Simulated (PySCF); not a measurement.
# C6H7P: NMR shifts and electronic excitations

Aim: predict the NMR shifts and electronic excitations of C6H7P (`P#CC1=CCCC1`).

Computed with PySCF 2.14.0, with density-fitted response routines of our own, on a single molecule in the gas phase. Atoms count from 0, in the outputs and in this text.

## 1. Starting geometry

14 atoms, charge 0, multiplicity 1; geometry from: GFN2-xTB, normal-mode sample at 600 K. It lies 0.82 eV above the xTB minimum.

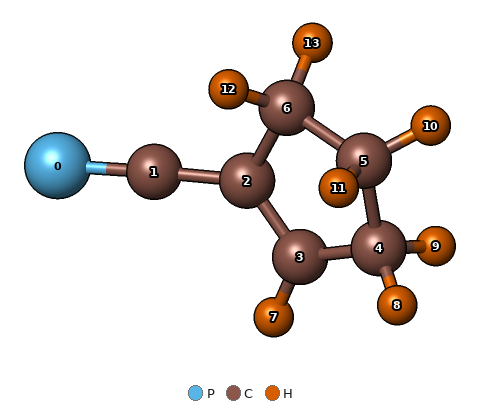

The starting geometry (phosphorus blue, carbon brown, hydrogen orange), atoms numbered.

## 2. Shielding tensors: PBE0/pcSseg-1

What the job is given:

```
{"job": {"kind": "nmr", "xc": "PBE0", "basis": "pcSseg-1"}, "charge": 0, "multiplicity": 1}
P      3.713462     0.629469     1.311178
C      2.313248     0.412118     0.713470
C      1.005128     0.278623     0.097266
C      0.029368     1.235813    -0.059116
C     -1.264944     0.703980    -0.370718
C     -1.155926    -0.803198    -0.112521
C      0.369990    -1.129926    -0.035986
H      0.344138     2.289672     0.136234
H     -2.104016     1.174569     0.083977
H     -1.371712     1.027313    -1.485599
H     -1.703088    -1.300949    -0.947614
H     -1.626638    -0.897074     0.913962
H      0.677442    -1.656432     0.904908
H      0.741875    -1.748686    -0.943671
```

Level: GIAO PBE0/pcSseg-1 NMR shielding, non-relativistic, gas phase.

Standard output:

```text
coarse grid: 12480 points
cycle   1  E = -573.5833915577  dE =  8.308e-01  |g| = 3.488e-01  |ddm| = 3.576e+00
cycle   2  E = -573.5225405929  dE =  6.085e-02  |g| = 5.571e-01  |ddm| = 8.642e-01
cycle   3  E = -573.6047348794  dE = -8.219e-02  |g| = 2.086e-01  |ddm| = 6.801e-01
cycle   4  E = -573.6174548190  dE = -1.272e-02  |g| = 3.959e-02  |ddm| = 2.063e-01
cycle   5  E = -573.6177384989  dE = -2.837e-04  |g| = 1.901e-02  |ddm| = 5.825e-02
cycle   6  E = -573.6178375015  dE = -9.900e-05  |g| = 6.567e-03  |ddm| = 2.705e-02
cycle   7  E = -573.6178478686  dE = -1.037e-05  |g| = 1.596e-03  |ddm| = 6.937e-03
cycle   8  E = -573.6178484699  dE = -6.013e-07  |g| = 2.699e-04  |ddm| = 1.750e-03
final grid: 116784 points
cycle   9  E = -573.6611210837  dE = -1.437e-05  |g| = 8.430e-03  |ddm| = 3.892e-02
cycle  10  E = -573.6610299330  dE =  9.115e-05  |g| = 1.912e-02  |ddm| = 2.548e-02
cycle  11  E = -573.6611392640  dE = -1.093e-04  |g| = 3.234e-03  |ddm| = 1.934e-02
cycle  12  E = -573.6611420406  dE = -2.777e-06  |g| = 3.767e-04  |ddm| = 2.969e-03
cycle  13  E = -573.6611420710  dE = -3.038e-08  |g| = 2.244e-04  |ddm| = 6.720e-04
cycle  14  E = -573.6611420841  dE = -1.313e-08  |g| = 3.481e-05  |ddm| = 2.254e-04
cycle  15  E = -573.6611420844  dE = -2.717e-10  |g| = 1.429e-05  |ddm| = 5.008e-05
converged SCF energy = -573.6611420844

GIAO shielding tensors (ppm)
atom      isotropic    diamagn.    paramagn.     s11        s22        s33       span
  0 P      289.191     970.735    -681.544     64.715    138.309    664.548    599.833
  1 C       16.986     258.682    -241.697   -141.750   -127.488    320.196    461.947
  2 C       37.688     260.126    -222.438    -57.066     59.230    110.901    167.966
  3 C       20.091     252.865    -232.774   -112.820     40.294    132.798    245.618
  4 C      147.581     248.291    -100.710    130.171    148.975    163.598     33.427
  5 C      152.238     246.104     -93.866    119.887    158.987    177.840     57.953
  6 C      138.457     245.125    -106.669    116.047    136.930    162.394     46.347
  7 H       23.870      30.349      -6.479     20.491     23.276     27.843      7.352
  8 H       29.490      30.299      -0.809     25.499     27.511     35.460      9.961
  9 H       27.191      27.419      -0.228     22.774     25.184     33.617     10.844
 10 H       28.266      28.033       0.233     23.595     26.937     34.266     10.672
 11 H       28.258      28.319      -0.061     22.891     27.491     34.391     11.500
 12 H       28.197      28.807      -0.610     24.342     28.027     32.223      7.881
 13 H       27.442      27.226       0.217     23.176     26.728     32.423      9.247
```

Wall time 50 s (1 thread, shared host).

Shifts follow as δ = σ(reference) − σ, with reference shieldings (ppm) from runs at the same level and on the same kind of geometry: 1H TMS 31.72, 13C TMS 186.9, 31P H3PO4 318.4. The references are single molecules in the gas phase. Each atom is listed at this fixed geometry, with no averaging over motion; a spectrum would average atoms that exchange fast.

```csv
atoms,environment,σ (ppm),δ (ppm)
C1,"carbon bonded to C, P",17.0,169.9
C3,alkene CH,20.1,166.8
C2,fully substituted alkene carbon,37.7,149.2
C6,allylic sp3 CH2,138.5,48.5
C4,allylic sp3 CH2,147.6,39.3
C5,sp3 CH2 in a ring,152.2,34.7
H7,hydrogen on an alkene CH,23.87,7.85
H9,hydrogen on an allylic sp3 CH2,27.19,4.53
H13,hydrogen on an allylic sp3 CH2,27.44,4.27
H12,hydrogen on an allylic sp3 CH2,28.20,3.52
H11,hydrogen on an sp3 CH2 in a ring,28.26,3.46
H10,hydrogen on an sp3 CH2 in a ring,28.27,3.45
H8,hydrogen on an allylic sp3 CH2,29.49,2.23
P0,phosphorus bonded to C,289.2,29.2
```

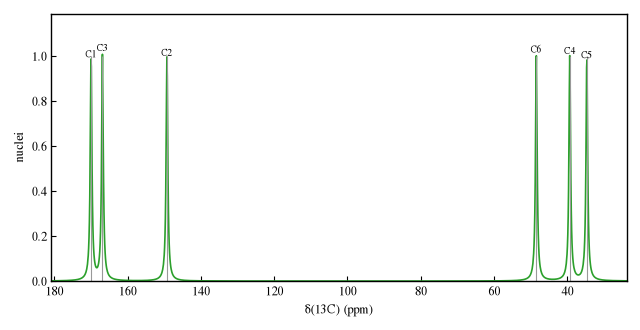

13C lines at the computed shifts, without couplings. Lines are broadened to a width of 0.54 ppm (Lorentzian).

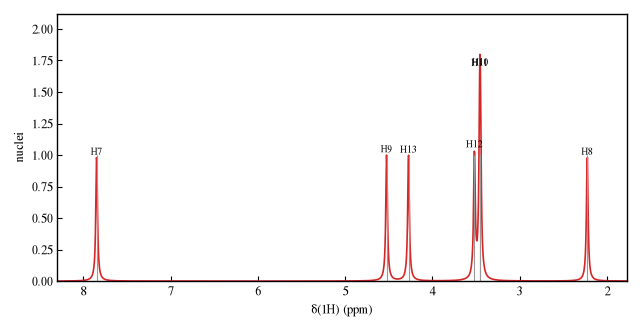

1H lines at the computed shifts, without couplings. Lines are broadened to a width of 0.02 ppm (Lorentzian).

The run also stored atomic charges by several schemes (e):

```csv
atoms,Mulliken,IAO,Hirshfeld,ESP fit
P0,0.16,0.21,0.01,0.06
C1,-0.21,-0.32,-0.11,-0.31
C2,-0.24,-0.03,-0.01,0.14
C3,-0.08,-0.11,-0.02,-0.23
C4,-0.18,-0.26,-0.07,0.27
C5,-0.23,-0.25,-0.06,-0.41
C6,-0.17,-0.24,-0.06,-0.03
```

ESP fit charges:

P0 0.06; C1 -0.31; C2 0.14; C3 -0.23; C4 0.27; C5 -0.41; C6 -0.03; H7 0.13; H8 -0.01; H9 -0.01; H10 0.12; H11 0.13; H12 0.08; H13 0.06

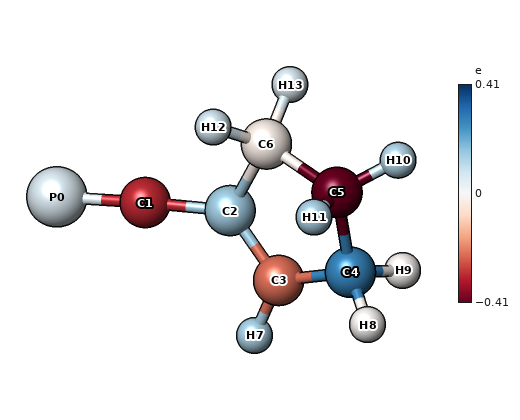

ESP fit charges, as colours on the atoms.

Mayer bond orders: P0–C1 2.70, C1–C2 1.04, C2–C3 1.74, C3–C4 1.02, C4–C5 1.02, C5–C6 1.01, C6–C2 0.99.

Ring of atoms C2, C3, C4, C5, C6: NICS(0) -3.2, NICS(1) -3.0, NICS(1)zz -2.2 ppm.

## 3. TDDFT and polarisability: CAM-B3LYP/def2-SVPD

Settings changed since step 2:

```diff
@@ -1,2 +1,2 @@
-{"job": {"kind": "nmr", "xc": "PBE0", "basis": "pcSseg-1"}, "charge": 0, "multiplicity": 1}
+{"job": {"kind": "uv", "xc": "CAM-B3LYP", "basis": "def2-SVPD", "nstates": 5, "ntriplets": 2}, "charge": 0, "multiplicity": 1}
 P      3.713462     0.629469     1.311178
```

Method: TDDFT CAM-B3LYP/def2-SVPD, vertical, gas phase, core orbitals frozen in the response.

Standard output:

```text
coarse grid: 12480 points
cycle   1  E = -573.6114070891  dE =  9.272e-01  |g| = 2.353e-01  |ddm| = 6.362e+00
cycle   2  E = -573.6260054471  dE = -1.460e-02  |g| = 1.345e-01  |ddm| = 9.997e-01
cycle   3  E = -573.6297642877  dE = -3.759e-03  |g| = 7.034e-02  |ddm| = 3.809e-01
cycle   4  E = -573.6308136245  dE = -1.049e-03  |g| = 3.690e-02  |ddm| = 1.511e-01
cycle   5  E = -573.6311935405  dE = -3.799e-04  |g| = 8.529e-03  |ddm| = 5.807e-02
cycle   6  E = -573.6312136091  dE = -2.007e-05  |g| = 2.366e-03  |ddm| = 2.178e-02
cycle   7  E = -573.6312151554  dE = -1.546e-06  |g| = 8.108e-04  |ddm| = 6.825e-03
final grid: 116784 points
cycle   8  E = -573.7192860631  dE = -2.715e-05  |g| = 2.475e-03  |ddm| = 9.325e-02
cycle   9  E = -573.7192855765  dE =  4.865e-07  |g| = 2.866e-03  |ddm| = 1.205e-02
cycle  10  E = -573.7192877066  dE = -2.130e-06  |g| = 7.214e-04  |ddm| = 5.105e-03
cycle  11  E = -573.7192878367  dE = -1.301e-07  |g| = 2.593e-04  |ddm| = 1.365e-03
cycle  12  E = -573.7192878567  dE = -1.993e-08  |g| = 3.828e-05  |ddm| = 5.478e-04
cycle  13  E = -573.7192878573  dE = -6.534e-10  |g| = 1.300e-05  |ddm| = 1.719e-04
converged SCF energy = -573.7192878573

Static polarisability (au): isotropic 102.069, principal 68.038 84.118 154.051

Singlet excitations
state   eV       nm        f      main configurations
  1   3.8889    318.8   0.01515   H->L+1 0.59, H-1->L 0.18, H->L 0.12
  2   4.1859    296.2   0.13555   H->L 0.56, H-1->L+1 0.19, H->L+1 0.18
  3   4.2616    290.9   0.01082   H-1->L 0.77, H->L+1 0.12
  4   5.6318    220.2   0.40514   H-2->L 0.36, H-1->L+1 0.31, H->L 0.21
  5   6.0081    206.4   0.01385   H->L+2 0.85

Triplet excitations (Tamm-Dancoff, eV): 2.4737 3.5050
```

It took 68 s on 1 thread, shared host.

Frontier orbitals and where they lie:

```csv
orbital,eV,atoms
HOMO−3,-11.02,"P0 60 %, C1 19 %, C2 8 %"
HOMO−2,-9.86,"C1 30 %, P0 19 %, C2 14 %"
HOMO−1,-8.78,"C1 43 %, P0 40 %, C2 7 %"
HOMO,-7.54,"P0 23 %, C3 20 %, C2 18 %"
LUMO,-0.57,"P0 35 %, C1 24 %, C3 19 %"
LUMO+1,0.21,"P0 54 %, C1 36 %"
LUMO+2,1.22,"C4 13 %, C3 12 %, C5 11 %"
```

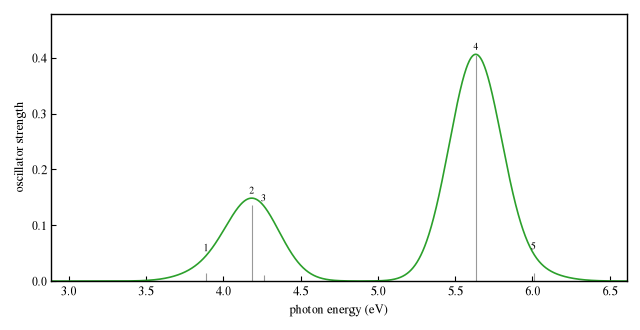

Absorption spectrum from the 5 singlet states computed; above the last one it falls off for lack of states. Lines are broadened to a width of 0.40 eV (Gaussian).

Ground-state properties from the same run:

```csv
property,computed
dipole moment (D),2.02
polarisability (Å³),15.13
HOMO–LUMO gap (eV),6.97
−ε(HOMO) (eV),7.54
```

## 4. What came out

| quantity | value |
| --- | --- |
| 13C shifts against TMS (PBE0/pcSseg-1) | 169.9, 166.8, 149.2, 48.5, 39.3, 34.7 ppm |
| 1H shifts against TMS (PBE0/pcSseg-1) | 7.85, 4.53, 4.27, 3.52, 3.46, 3.45, 2.23 ppm |
| 31P shifts against H3PO4 (PBE0/pcSseg-1) | 29.2 ppm |
| lowest singlet (CAM-B3LYP/def2-SVPD) | 3.89 eV (319 nm), f = 0.015 |
| brightest single state of those computed | state 4, 5.63 eV, f = 0.405 |
| lowest triplet | 2.47 eV |

**Reading.** Shifts at one fixed geometry are not the observed spectrum, which averages over the motion. At PBE0/pcSseg-1: The widest tensor belongs to P0: span 600 ppm, with a paramagnetic part of -682 ppm. The first singlet state (HOMO→LUMO+1 0.59, HOMO−1→LUMO 0.18) lies at 3.89 eV and is weak; of the 5 states computed, the strongest absorption comes from state 4 at 5.63 eV. The lowest triplet lies 1.42 eV below the lowest singlet (triplets in Tamm-Dancoff, singlets in full TDDFT).
